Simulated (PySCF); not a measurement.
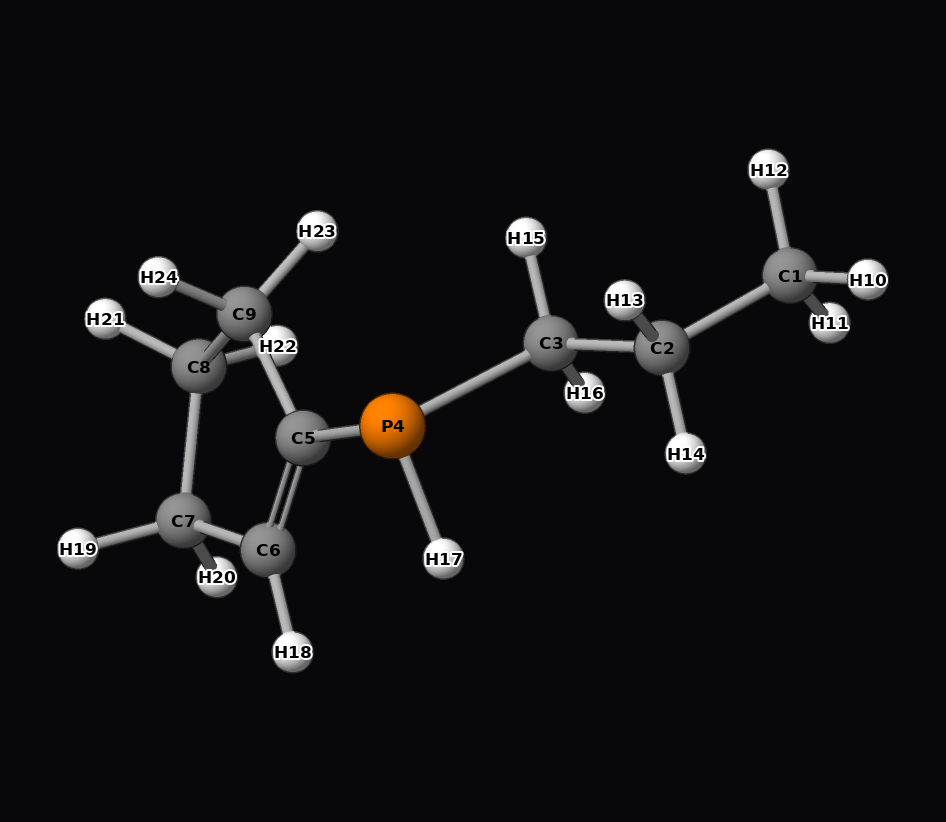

The questions are on isotropic NMR shieldings of the H atoms. The geometry was computed by an optimisation with GFN2-xTB. No frequency run is at hand to confirm it as a minimum. Method: GIAO PBE0/pcSseg-1 NMR shielding, non-relativistic, gas phase (PySCF 2.14.0).

Give the isotropic NMR shieldings of the H atoms atom by atom.

| atom | σ (ppm) |
| --- | --- |
| H10 | 30.33 |
| H11 | 30.67 |
| H12 | 30.71 |
| H13 | 30.16 |
| H14 | 30.39 |
| H15 | 30.12 |
| H16 | 29.93 |
| H17 | 27.72 |
| H18 | 25.62 |
| H19 | 29.17 |
| H20 | 29.22 |
| H21 | 29.69 |
| H22 | 29.87 |
| H23 | 29.30 |
| H24 | 29.23 |

The geometry is semi-empirical. Around P such bond lengths and angles can be off by a tenth of an ångström or more and by several degrees, and values that hang on the shape move with them.

Run time: the PBE0/pcSseg-1 NMR shielding run behind this (24 atoms in its input) needed 51 s (wall time) on one thread (processor not recorded).
